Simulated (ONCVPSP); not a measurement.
## Pseudopotential generation, with input and output: Ce

System: cerium (Ce, Z = 58), core [Kr] 4d10, reference valence 4f1 5s2 5p6 5d1 (an ion of charge +2), valence charge 12.
Method: ONCV potential, PBE, scalar-relativistic, made with ONCVPSP 4.0.1.

The input:
```
# ATOM AND REFERENCE CONFIGURATION
# atsym  z   nc   nv     iexc    psfile
  Ce 58.00    9    4        4      upf
#
#   n    l    f
    1    0    2.00
    2    0    2.00
    2    1    6.00
    3    0    2.00
    3    1    6.00
    3    2   10.00
    4    0    2.00
    4    1    6.00
    4    2   10.00
    4    3    1.00
    5    0    2.00
    5    1    6.00
    5    2    1.00
#
# PSEUDOPOTENTIAL AND OPTIMIZATION
# lmax
    3
#
#   l,   rc,      ep,       ncon, nbas, qcut
    0    2.65    0.00    4    7    3.40
    1    1.95    0.00    4    7    4.80
    2    3.80    0.00    3    8    4.90
    3    1.30    0.00    4    9   14.00
#
# LOCAL POTENTIAL
# lloc, lpopt,  rc(5),   dvloc0
    4    2    1.00    3.00
#
# VANDERBILT-KLEINMAN-BYLANDER PROJECTORs
# l, nproj, debl
    0    2    1.50
    1    3    2.50
    2    2    1.40
    3    3    3.30
#
# MODEL CORE CHARGE
# icmod, fcfact, rcfact
    3    4.50    1.50
#
# LOG DERIVATIVE ANALYSIS
# epsh1, epsh2, depsh
   -3.00    5.00    0.02
#
# OUTPUT GRID
# rlmax, drl
    6.00    0.01
#
# TEST CONFIGURATIONS
# ncnf
    4
# nvcnf
#   n    l    f
    5
    4    3    1.00
    5    0    2.00
    5    1    6.00
    5    2    1.00
    6    0    2.00
#
    5
    4    3    1.00
    5    0    2.00
    5    1    6.00
    5    2    1.00
    6    0    1.00
#
    4
    4    3    1.00
    5    0    2.00
    5    1    6.00
    5    2    0.00
#
    5
    4    3    1.00
    5    0    1.00
    5    1    6.00
    5    2    1.00
    6    0    2.00
#
```

Launched with:
```bash
oncvpsp.x < Ce.dat > Ce.out
```

Output (extracts):
```
ONCVPSP  (Optimized Norm-Conservinng Vanderbilt PSeudopotential)
scalar-relativistic version 4.0.1

#   n    l    f        energy (Ha)
    1    0    2.00    -1.4804175E+03
    2    0    2.00    -2.3743340E+02
    2    1    6.00    -2.1268646E+02
    3    0    2.00    -5.1499123E+01
    3    1    6.00    -4.3629852E+01
    3    2   10.00    -3.2455480E+01
    4    0    2.00    -1.0797875E+01
    4    1    6.00    -8.2292709E+00
    4    2   10.00    -4.5328825E+00
    4    3    1.00    -6.6805954E-01
    5    0    2.00    -1.9614158E+00
    5    1    6.00    -1.3205866E+00
    5    2    1.00    -5.4588356E-01

Reference configufation results
  iterations    21
  all-electron total energy (Ha)   -8.85982612D+03

Begin loop to  construct optimized pseudo wave functions
and semi-local pseudopoentials for all angular momenta

WARNING wellstate: moderately localized bound state found for n= 6 l=  0
WARNING scattering state with energy  0.05000000
WARNING will be used for the first projector

   Wellstate for l =  0  n =  7
     eigenvalue =   0.0500
     asymptotic potential =   0.5500
     half-point radius =  5.8947

Calculating optimized projector #   1

 for l=   0

    Fraction of norm inside rc  0.975585
    Optimizing pswf for qcut=   3.40 a_B^-1,  ecut=   5.78 Ha
    Residual kinetic energy error=  2.19D-04 Ha

    Energy error per electron        Cutoff
         Ha          eV             Ha
         0.01000     0.27211        2.11
         0.00100     0.02721        3.09
         0.00010     0.00272        9.97
         0.00001     0.00027       18.24

Calculating optimized projector #   2

 for l=   0

    Fraction of norm inside rc  0.140143
    Optimizing pswf for qcut=   3.40 a_B^-1,  ecut=   5.78 Ha
    Residual kinetic energy error=  1.26D-03 Ha

    Energy error per electron        Cutoff
         Ha          eV             Ha
         0.01000     0.27211        2.49
         0.00100     0.02721        6.12
         0.00010     0.00272       20.58
         0.00001     0.00027       25.05

   Wellstate for l =  1  n =  7
     eigenvalue =   1.1794
     asymptotic potential =   1.6794
     half-point radius =  3.6587

   Wellstate for l =  1  n =  8
     eigenvalue =   3.6794
     asymptotic potential =   4.1794
     half-point radius =  3.3989

Calculating optimized projector #   1

 for l=   1

    Fraction of norm inside rc  0.679746
    Optimizing pswf for qcut=   4.80 a_B^-1,  ecut=  11.54 Ha
    Residual kinetic energy error=  1.09D-03 Ha

    Energy error per electron        Cutoff
         Ha          eV             Ha
         0.01000     0.27211        7.14
         0.00100     0.02721       11.90
         0.00010     0.00272       34.21
         0.00001     0.00027       41.63

Calculating optimized projector #   2

 for l=   1

    Fraction of norm inside rc  0.070719
    Optimizing pswf for qcut=   4.80 a_B^-1,  ecut=  11.54 Ha
    Residual kinetic energy error=  1.81D-03 Ha

    Energy error per electron        Cutoff
         Ha          eV             Ha
         0.01000     0.27211        7.75
         0.00100     0.02721       12.90
         0.00010     0.00272       35.29
         0.00001     0.00027       46.66

Calculating optimized projector #   3

 for l=   1

    Fraction of norm inside rc  0.076209
    Optimizing pswf for qcut=   4.80 a_B^-1,  ecut=  11.54 Ha
    Residual kinetic energy error=  1.13D-02 Ha

    Energy error per electron        Cutoff
         Ha          eV             Ha
         0.01000     0.27211       11.58
         0.00100     0.02721       18.21
         0.00010     0.00272       41.30
         0.00001     0.00027       65.53

   Wellstate for l =  2  n =  8
     eigenvalue =   0.8541
     asymptotic potential =   1.3541
     half-point radius =  7.2934

Calculating optimized projector #   1

 for l=   2

    Fraction of norm inside rc  0.893842
    Optimizing pswf for qcut=   4.90 a_B^-1,  ecut=  12.02 Ha
    Residual kinetic energy error=  1.57D-10 Ha

    Energy error per electron        Cutoff
         Ha          eV             Ha
         0.01000     0.27211        4.48
         0.00100     0.02721        6.04
         0.00010     0.00272        7.33
         0.00001     0.00027        8.45

Calculating optimized projector #   2

 for l=   2

    Fraction of norm inside rc  0.208519
    Optimizing pswf for qcut=   4.90 a_B^-1,  ecut=  12.02 Ha
    Residual kinetic energy error=  5.49D-09 Ha

    Energy error per electron        Cutoff
         Ha          eV             Ha
         0.01000     0.27211        5.09
         0.00100     0.02721        6.75
         0.00010     0.00272        8.16
         0.00001     0.00027        9.30

   Wellstate for l =  3  n =  6
     eigenvalue =   2.6319
     asymptotic potential =   3.1319
     half-point radius =  2.7091

   Wellstate for l =  3  n =  7
     eigenvalue =   5.9319
     asymptotic potential =   6.4319
     half-point radius =  2.5597

Calculating optimized projector #   1

 for l=   3

    Fraction of norm inside rc  0.724521
    Optimizing pswf for qcut=  13.98 a_B^-1,  ecut=  97.79 Ha
    Residual kinetic energy error=  9.50D-07 Ha

    Energy error per electron        Cutoff
         Ha          eV             Ha
         0.01000     0.27211       66.26
         0.00100     0.02721       76.73
         0.00010     0.00272       85.09
         0.00001     0.00027       91.12

Calculating optimized projector #   2

 for l=   3

    Fraction of norm inside rc  0.066164
    Optimizing pswf for qcut=  13.98 a_B^-1,  ecut=  97.79 Ha
    Residual kinetic energy error=  4.40D-06 Ha

    Energy error per electron        Cutoff
         Ha          eV             Ha
         0.01000     0.27211       65.44
         0.00100     0.02721       78.04
         0.00010     0.00272       87.33
         0.00001     0.00027       94.94

Calculating optimized projector #   3

 for l=   3

    Fraction of norm inside rc  0.072521
    Optimizing pswf for qcut=  13.98 a_B^-1,  ecut=  97.79 Ha
    Residual kinetic energy error=  3.13D-05 Ha

    Energy error per electron        Cutoff
         Ha          eV             Ha
         0.01000     0.27211       72.15
         0.00100     0.02721       84.61
         0.00010     0.00272       93.41
         0.00001     0.00027      116.26

Construct Vanderbilt / Kleinmman-Bylander projectors

B matrix Hermiticity error, ll=   0
   1   2   -1.5417E-04

  Orthonormal projector coefficients  7.7936E+00  1.3038E+00

B matrix Hermiticity error, ll=   1
   1   2   -2.1400E-04
   1   3    3.5818E-04
   2   3    1.1803E-04

  Orthonormal projector coefficients  1.0669E+01  3.5565E+00  7.7833E-01

B matrix Hermiticity error, ll=   2
   1   2    5.1752E-05

  Orthonormal projector coefficients  8.7065E+00  1.0644E+00

B matrix Hermiticity error, ll=   3
   1   2   -4.2717E-04
   1   3    5.3130E-04
   2   3    2.0487E-04

  Orthonormal projector coefficients -2.4962E+01 -1.0718E+01 -1.8267E+00

Model core correction analysis
  based on d2Exc/dn_idn_j

d2excae - all-electron derivatives

   -1.881677D-02   -1.409679D-02   -1.097765D-02   -5.531593D-03
   -1.409643D-02   -2.632715D-02   -2.308451D-02   -1.185815D-02
   -1.097734D-02   -2.308450D-02   -2.318178D-02   -1.629219D-02
   -5.531210D-03   -1.185762D-02   -1.629197D-02   -2.313105D-02

d2excps - pseudofunction derivatives with no core correction

   -8.511867D-02   -4.109218D-02   -1.955464D-02   -7.119883D-03
   -4.110411D-02   -3.615789D-02   -2.377481D-02   -1.163485D-02
   -1.956511D-02   -2.377525D-02   -2.506942D-02   -1.689396D-02
   -7.121870D-03   -1.163438D-02   -1.689364D-02   -2.361055D-02

rms 2nd derivative error    1.953953E-02

rmatch, rhocmatch    1.1726    3.6908

Teter function model core charge with specified parameters

d2excps - pseudofunction derivatives with core correction

   -4.042627D-02   -2.295936D-02   -1.238536D-02   -5.564220D-03
   -2.296037D-02   -2.095021D-02   -1.771178D-02   -1.007835D-02
   -1.238567D-02   -1.771153D-02   -2.074359D-02   -1.558765D-02
   -5.563989D-03   -1.007783D-02   -1.558751D-02   -2.293290D-02

rms 2nd derivative error    6.745420E-03

Pseudoatom total energy  -38.733565

Diagnostic tests using Vanderbilt-Kleinman-Bylander pseudopotentials
  1 or more projectors used as specified by nproj input data

   l    rcore       rmatch      e in        delta e   norm test  slope test

   0   2.6611863   2.7419856  -1.9614158   0.0000005   1.0000841   1.0000756
   0   2.6611863   2.7419856   0.0500000   0.0000041   1.0004936   1.0004936

   1   1.9614546   2.0210086  -1.3205866  -0.0000045   1.0000907   1.0001057
   1   1.9614546   2.0210086   1.1794134   0.0000246   1.0002983   1.0002983
   1   1.9614546   2.0210086   3.6794134   0.0001214   1.0003541   1.0003541

   2   3.8102556   3.9259433  -0.5458836  -0.0000004   1.0000203   1.0000234
   2   3.8102556   3.9259433   0.8541164   0.0000013   1.0000851   1.0000851

   3   1.3059170   1.3455674  -0.6680595   0.0000103   1.0002088   1.0001654
   3   1.3059170   1.3455674   2.6319405   0.0001424   1.0004143   1.0004143
   3   1.3059170   1.3455674   5.9319405   0.0002480   1.0005562   1.0005562

 Testing for bound ghosts
   n   l    E NL Schr. Eq   E Basis Diag.   E Cutoff

   1   0       -1.961415       -1.961111     27.01

   2   1       -1.320591       -1.320517     78.64

   3   2       -0.545884       -0.545817     23.82

   4   3       -0.668049       -0.663868    358.04

 Testing for highly-localized positive-energy ghosts
       l    <radius>/rc     E Basis Diag.   E Cutoff

       0        0.199800        0.140679     27.01  WARNING - GHOST(+)

       2        0.234764       10.459432     23.82  WARNING - GHOST(+)

Test configuration 0

   n   l     f        eae           eps        diff
   1   0  2.0000-1480.41747061
   2   0  2.0000 -237.43339831
   2   1  6.0000 -212.68646148
   3   0  2.0000  -51.49912321
   3   1  6.0000  -43.62985240
   3   2 10.0000  -32.45548012
   4   0  2.0000  -10.79787533
   4   1  6.0000   -8.22927087
   4   2 10.0000   -4.53288251
   4   3  1.0000   -0.66805954   -0.66804924    1.03D-05
   5   0  2.0000   -1.96141576   -1.96141525    5.12D-07
   5   1  6.0000   -1.32058656   -1.32059108   -4.52D-06
   5   2  1.0000   -0.54588356   -0.54588393   -3.70D-07

    Total energies and differences
      AE_ref= -8.85982612D+03  AE_tst= -8.85982612D+03  dif=  0.00D+00
      PS_ref= -3.87335655D+01  PS_tst= -3.87335655D+01  dif= -4.26D-14
      PSP excitation error=  4.26D-14

Test configuration 1

   n   l     f        eae           eps        diff
   1   0  2.0000-1479.94110866
   2   0  2.0000 -236.95921040
   2   1  6.0000 -212.21215917
   3   0  2.0000  -51.02550606
   3   1  6.0000  -43.15622483
   3   2 10.0000  -31.98186178
   4   0  2.0000  -10.32482030
   4   1  6.0000   -7.75631720
   4   2 10.0000   -4.06023881
   4   3  1.0000   -0.19776557   -0.19376315    4.00D-03
   5   0  2.0000   -1.49165757   -1.48920219    2.46D-03
   5   1  6.0000   -0.85351103   -0.85310789    4.03D-04
   5   2  1.0000   -0.11241853   -0.11245998   -4.15D-05
   6   0  2.0000   -0.13761889   -0.13770475   -8.59D-05

    Total energies and differences
      AE_ref= -8.85982612D+03  AE_tst= -8.86045642D+03  dif= -6.30D-01
      PS_ref= -3.87335655D+01  PS_tst= -3.93646613D+01  dif= -6.31D-01
      PSP excitation error=  7.95D-04

Test configuration 2

   n   l     f        eae           eps        diff
   1   0  2.0000-1480.16007880
   2   0  2.0000 -237.17727305
   2   1  6.0000 -212.43027002
   3   0  2.0000  -51.24341272
   3   1  6.0000  -43.37413539
   3   2 10.0000  -32.19975493
   4   0  2.0000  -10.54259113
   4   1  6.0000   -7.97405561
   4   2 10.0000   -4.27786647
   4   3  1.0000   -0.41470364   -0.41228800    2.42D-03
   5   0  2.0000   -1.70862914   -1.70714163    1.49D-03
   5   1  6.0000   -1.06993806   -1.06970012    2.38D-04
   5   2  1.0000   -0.31469321   -0.31473855   -4.53D-05
   6   0  1.0000   -0.31201117   -0.31231144   -3.00D-04

    Total energies and differences
      AE_ref= -8.85982612D+03  AE_tst= -8.86023334D+03  dif= -4.07D-01
      PS_ref= -3.87335655D+01  PS_tst= -3.91413546D+01  dif= -4.08D-01
      PSP excitation error=  5.72D-04

Test configuration 3

   n   l     f        eae           eps        diff
   1   0  2.0000-1480.81149717
   2   0  2.0000 -237.83077466
   2   1  6.0000 -213.08373478
   3   0  2.0000  -51.89343533
   3   1  6.0000  -44.02418306
   3   2 10.0000  -32.85042818
   4   0  2.0000  -11.18922491
   4   1  6.0000   -8.62048481
   4   2 10.0000   -4.92396187
   4   3  1.0000   -1.05268605   -1.04768962    5.00D-03
   5   0  2.0000   -2.33978250   -2.33798210    1.80D-03
   5   1  6.0000   -1.68760204   -1.68717312    4.29D-04

    Total energies and differences
      AE_ref= -8.85982612D+03  AE_tst= -8.85912132D+03  dif=  7.05D-01
      PS_ref= -3.87335655D+01  PS_tst= -3.80287712D+01  dif=  7.05D-01
      PSP excitation error=  1.38D-06

Test configuration 4

   n   l     f        eae           eps        diff
   1   0  2.0000-1480.40597017
   2   0  2.0000 -237.41602049
   2   1  6.0000 -212.66944356
   3   0  2.0000  -51.47792393
   3   1  6.0000  -43.60870044
   3   2 10.0000  -32.43465018
   4   0  2.0000  -10.77200088
   4   1  6.0000   -8.20277572
   4   2 10.0000   -4.50422375
   4   3  1.0000   -0.61969432   -0.64665049   -2.70D-02
   5   0  1.0000   -1.88167456   -1.90502215   -2.33D-02
   5   1  6.0000   -1.22271900   -1.22837537   -5.66D-03
   5   2  1.0000   -0.41277365   -0.41125613    1.52D-03
   6   0  2.0000   -0.36201226   -0.36339675   -1.38D-03

    Total energies and differences
      AE_ref= -8.85982612D+03  AE_tst= -8.85877565D+03  dif=  1.05D+00
      PS_ref= -3.87335655D+01  PS_tst= -3.76735878D+01  dif=  1.06D+00
      PSP excitation error= -9.51D-03
```

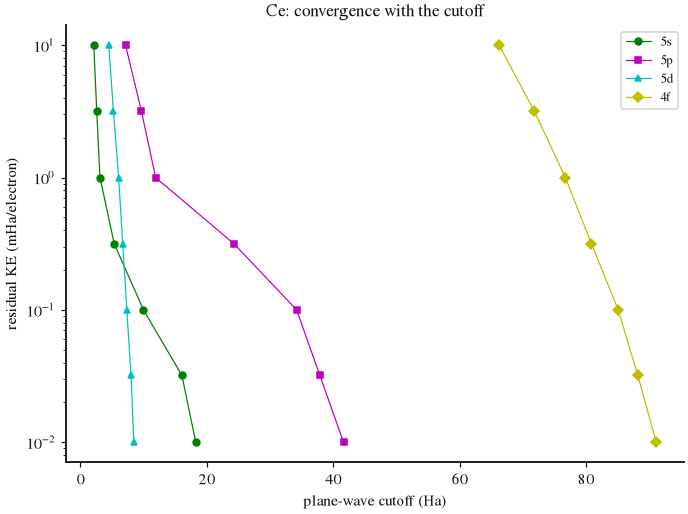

Fig. 1: Residual kinetic energy of the pseudo-waves (the first of each channel, and further valence shells) beyond the plane-wave cutoff, as the generator prints it.

- Hardest wave at 1 mHa per electron: 4f, with rc = 1.30 bohr and qcut = 14 1/bohr. The optimisation minimises, but can't always remove, the kinetic energy above qcut²/2 = 98.0 Ha, and a larger rc would as a rule soften the wave at some cost in transferability.
- Cutoffs for 1 mHa per electron: 4f: 77 Ha; 5p: 12 Ha; 5d: 6.0 Ha; 5s: 3.1 Ha.
- Cutoffs for the occupied states: 77 Ha for 1 mHa and 85 Ha for 0.1 mHa per electron. The first is set by 4f.

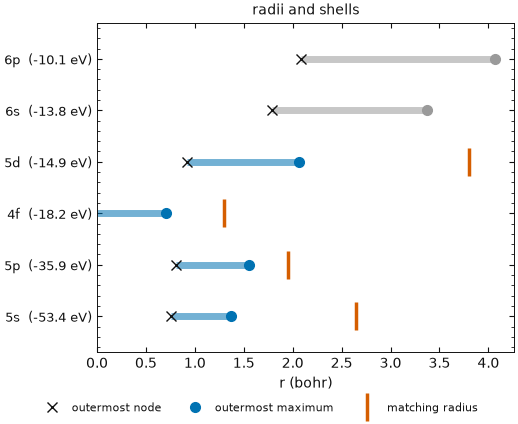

Fig. 2: Outer shells of the all-electron reference atom: each bar runs from the outermost node (or the nucleus) to the outermost maximum of u(r); the tick is the radius chosen for the pseudo-wave. Shells without a tick have no pseudo-wave of their own. Levels, nodes and maxima are from ld1.x, scalar-relativistic.

- Radii against the shells: 5s: 2.65 bohr, outside the maximum; 5p: 1.95 bohr, outside the maximum; 4f: 1.30 bohr, outside the maximum; 5d: 3.80 bohr, outside the maximum.

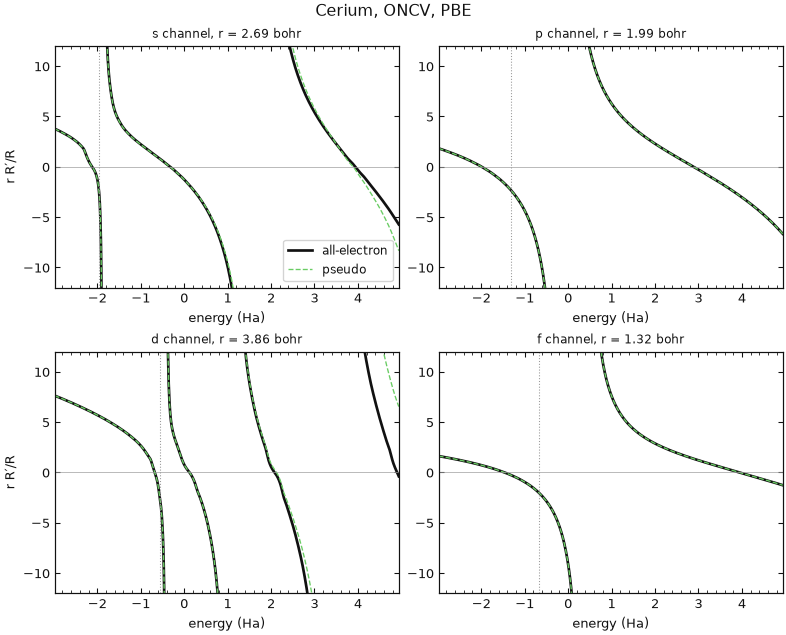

Fig. 3: Logarithmic derivatives r R′/R at the test radius against energy, all-electron atom (solid) and pseudo-atom (dashed). Here R(r) is the radial function. The dotted line marks the reference energy of the channel.

- Poles, where the radial function vanishes at the test radius: s: all-electron at -1.9 and 1.7 Ha, pseudo at -1.9 and 1.8 Ha; p: all-electron at -0.1 Ha, pseudo at -0.1 Ha; d: all-electron at -0.4, 1.1 and 3.5 Ha, pseudo at -0.4, 1.1 and 3.7 Ha; f: all-electron at 0.4 Ha, pseudo at 0.4 Ha.
- Zeros of the logarithmic derivative: s: all-electron -2.1, -0.3 and 3.9 Ha, pseudo -2.1, -0.3 and 3.9 Ha; p: all-electron -2.0 and 2.9 Ha, pseudo -2.0 and 2.9 Ha; d: all-electron -0.7, 0.1, 2.1 and 4.9 Ha, pseudo -0.7, 0.1 and 2.1 Ha; f: all-electron -1.5 and 3.9 Ha, pseudo -1.5 and 3.9 Ha.

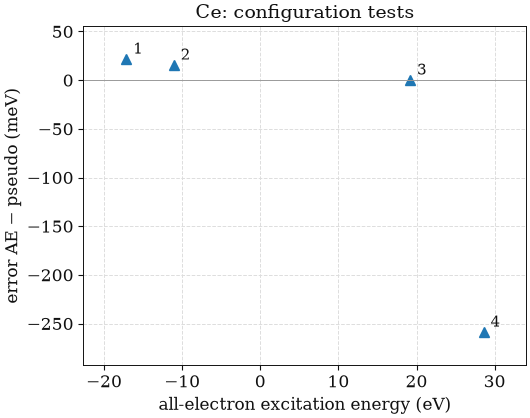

Fig. 4: Errors, all-electron minus pseudo, of the energies of valence configurations relative to the unpolarised reference 4f1 5s2 5p6 5d1. Points: 1 = 4f1 5s2 5p6 5d1 6s2; 2 = 4f1 5s2 5p6 5d1 6s1; 3 = 4f1 5s2 5p6 5d0; 4 = 4f1 5s1 5p6 5d1 6s2.

- Worst configuration: 4f1 5s1 5p6 5d1 6s2 (charge +1): the error is -259 meV on an all-electron energy of +28.58 eV relative to the reference, or 0.91 %.
- Configurations within 10 meV and within 50 meV: 1 and 3 of 4.
- Errors in meV: 4f1 5s2 5p6 5d1 6s2: +22; 4f1 5s2 5p6 5d1 6s1: +16; 4f1 5s2 5p6 5d0: 0.0; 4f1 5s1 5p6 5d1 6s2: -259.

Summary:

- outcome: generated
- cutoffs needed: 77 Ha and 85 Ha (the cutoffs at which the residual kinetic energy of the hardest occupied pseudo-wave falls to 1 and 0.1 mHa per electron)
- ghost test: no bound ghost flagged; GHOST(+) flagged for s at 3.8 eV, d at 284.6 eV
- largest excitation error: -259 meV (all-electron minus pseudo) for 4f1 5s1 5p6 5d1 6s2, out of 4 test configurations
- rms error of d²Exc/dni dnj: 19.54 mHa without and 6.75 mHa with the model core
- range over which the phases arctan(r R′/R) at the test radius agree within 0.05 rad (a looser test near the poles than one of phase shifts): s: up to about 0.1 Ha; p: over the whole range computed; d: up to about 1.9 Ha; f: over the whole range computed
- hardware: 1 CPU thread, shared host
- wall time: 9 s

Remarks:

Warnings of the program, in the generation or the tests: wellstate: moderately localized bound state found for n= 6 l= 0.
